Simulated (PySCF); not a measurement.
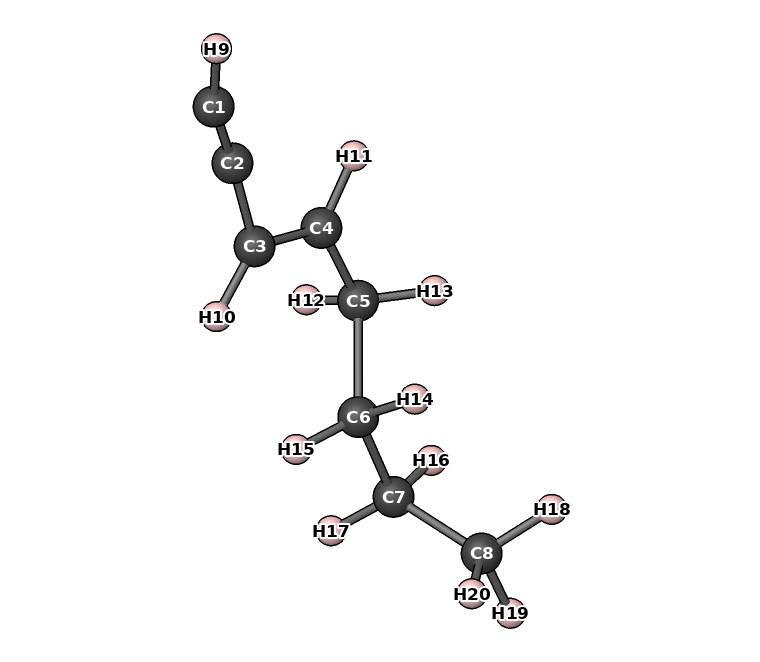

The questions are on isotropic NMR shieldings of the C atoms. Geometry: a frame of a GFN2-xTB molecular-dynamics simulation, not a minimum. Method: GIAO PBE0/pcSseg-1 NMR shielding, non-relativistic, gas phase (PySCF 2.14.0).

Give the isotropic NMR shieldings of the C atoms atom by atom.

| atom | σ (ppm) |
| --- | --- |
| C1 | 98.3 |
| C2 | 95.7 |
| C3 | 58.2 |
| C4 | 16.6 |
| C5 | 148.2 |
| C6 | 145.2 |
| C7 | 164.4 |
| C8 | 165.1 |

Timing: the PBE0/pcSseg-1 NMR shielding run behind this (20 atoms in its input) took 81 s of wall time on one thread (processor not recorded).
